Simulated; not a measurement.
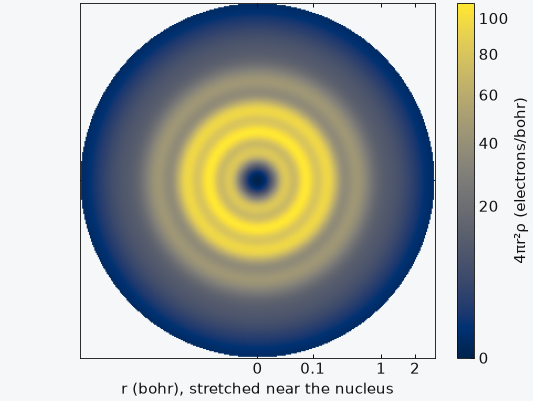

*The radial density 4πr²ρ as a disc about the nucleus, with the radius drawn as r to the power 0.35.*

There are 4 maxima, at r = 0.0157, 0.0703, 0.196 and 0.536 bohr, parted by minima at 0.0303, 0.129 and 0.389 bohr, inside which lie 2.0, 11.2 and 29.1 electrons. The configuration has 5 principal shells, so not every shell has a maximum of its own.

Run report: Sm⁵⁺, atomic calculation

System: the Sm⁵⁺ ion in the configuration [Kr] 4d10 4f3.25 5s1.75 5p6 (4f: 3.25 up, 0 down, 5s: 1 up, 0.75 down).
Method: scalar-relativistic Kohn-Sham, r2SCAN, spin-polarised, spherical densities, finite nucleus (the in-house radial solver).

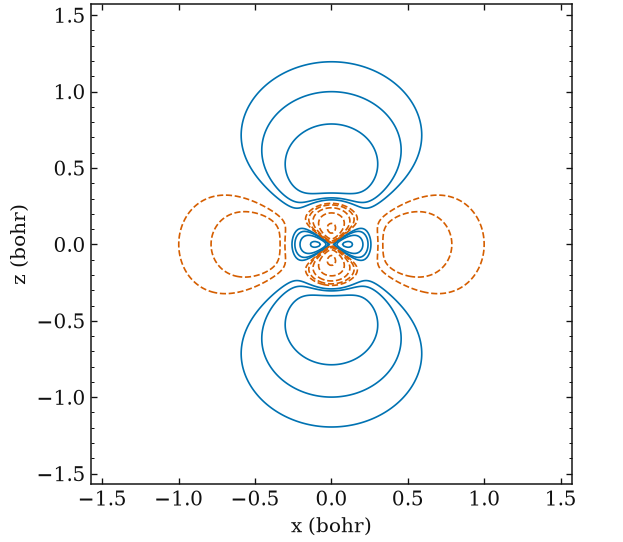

*One occupied orbital of up spin is shown. In the xz plane through the nucleus, contours of ψ are drawn, solid for positive and dashed for negative values, each about twice the one before. The radial function comes from the spherical calculation and is multiplied by a real spherical harmonic; the overall sign is chosen so that the largest lobe of P(r) is positive; at the scalar-relativistic level it is the large component.*

It is 4d(z²) of up spin. It has two nodal cones about z and 1 radial node, at r = 0.279 bohr. The outermost maximum of P² lies at 0.583 bohr, ⟨r⟩ = 0.659 bohr, 90 % of the charge lies within 0.985 bohr, and the eigenvalue is −206.6 eV, with 5 electrons in the shell for this spin.

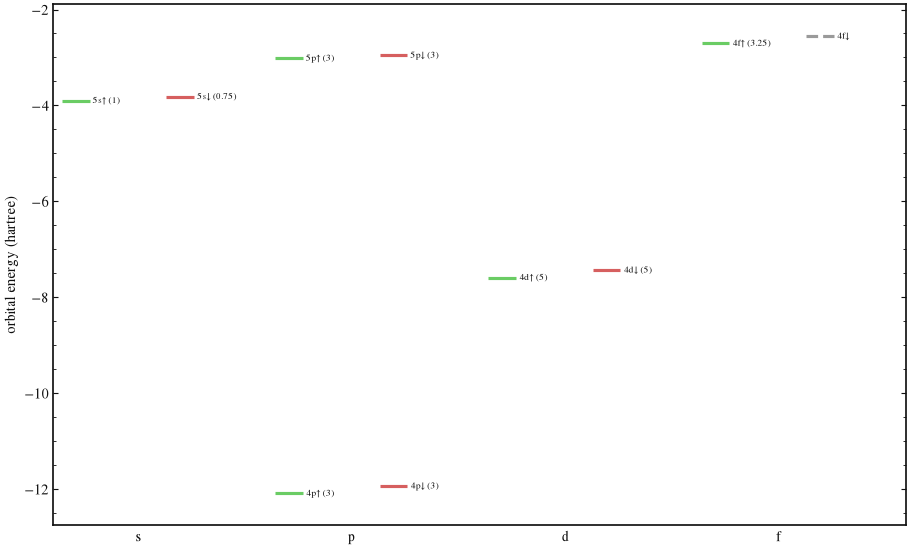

*The outer levels are drawn by angular momentum (occupations in brackets, up spins at the left of each column and down spins at the right, empty levels dashed).*

The highest occupied level is 4f up at −2.71 hartree. The highest 7 occupied levels, from the top down, are 4f up (−2.71 hartree), 5p down (−2.96 hartree), 5p up (−3.02 hartree), 5s down (−3.82 hartree), 5s up (−3.90 hartree), 4d down (−7.44 hartree), 4d up (−7.59 hartree). The lowest empty level drawn is 4f down at −2.56 hartree. The largest exchange splitting (down less up) among the shells drawn in both spins is that of 4d, 0.155 hartree. The open 5s shell lies under a filled one.

These pictures come from the run below.

## Input file
```
Z 62
configuration [Kr] 4d10 4f3.25 5s1.75 5p6
relativity scalar-relativistic
functional r2scan,r2scan
spin polarised
nucleus finite rms 5.0819 fm
c 137.035999084
```

Energies in input and log are in hartree, lengths in bohr (the nuclear radius in fm).

## Output
```
1s      1   1.0000       -1720.55072881
2s      1   1.0000        -284.24323727
2p      1   3.0000        -253.72373665
3s      1   1.0000         -64.84067286
3p      1   3.0000         -55.24973809
3d      1   5.0000         -42.25773978
4s      1   1.0000         -15.28378477
4p      1   3.0000         -12.09197177
4d      1   5.0000          -7.59132084
4f      1   3.2500          -2.70733469
5s      1   1.0000          -3.90060074
5p      1   3.0000          -3.01856535
1s      2   1.0000       -1720.54954344
2s      2   1.0000        -284.24306099
2p      2   3.0000        -253.72309726
3s      2   1.0000         -64.77893378
3p      2   3.0000         -55.18776178
3d      2   5.0000         -42.20890822
4s      2   1.0000         -15.13132936
4p      2   3.0000         -11.93884945
4d      2   5.0000          -7.43676491
4f      2   0.0000          -2.55914447
5s      2   0.7500          -3.81866604
5p      2   3.0000          -2.95697734
Etot -10422.172160197146
Ekin 11140.810181080145
Encl -25217.59894632733
Eh 3887.8043398685804
Exc -233.18773481854186
err 4.704880080027458e-06
it 10
```

## Slater integrals of the outer shells (hartree)

```tsv
integral	value
F0(4f,4f)	1.1422
F2(4f,4f)	0.5555
F4(4f,4f)	0.3512
F6(4f,4f)	0.2534
F0(4f,5p)	0.7356
F2(4f,5p)	0.2601
G2(4f,5p)	0.1227
G4(4f,5p)	0.0989
F0(4f,5s)	0.8010
G3(4f,5s)	0.1419
F0(4f,4d)	1.2386
F2(4f,4d)	0.6048
F4(4f,4d)	0.3888
G1(4f,4d)	0.7122
G3(4f,4d)	0.4506
G5(4f,4d)	0.3196
F0(5p,5p)	0.6151
F2(5p,5p)	0.3354
F0(5p,5s)	0.6464
G1(5p,5s)	0.4398
```

## Results in brief

```tsv
quantity	value
outcome	converged
total energy	−10422.1722 hartree
kinetic energy	11140.8102 hartree
electron–nucleus energy	−25217.5989 hartree
Hartree energy	3887.8043 hartree
exchange–correlation energy	−233.187735 hartree
radius at density 0.001 e/bohr³	3.02 bohr
SCF iterations	10
hardware	1 CPU thread, shared host
```

The run behind this took 0.2 s (wall time) on one thread (processor not recorded).
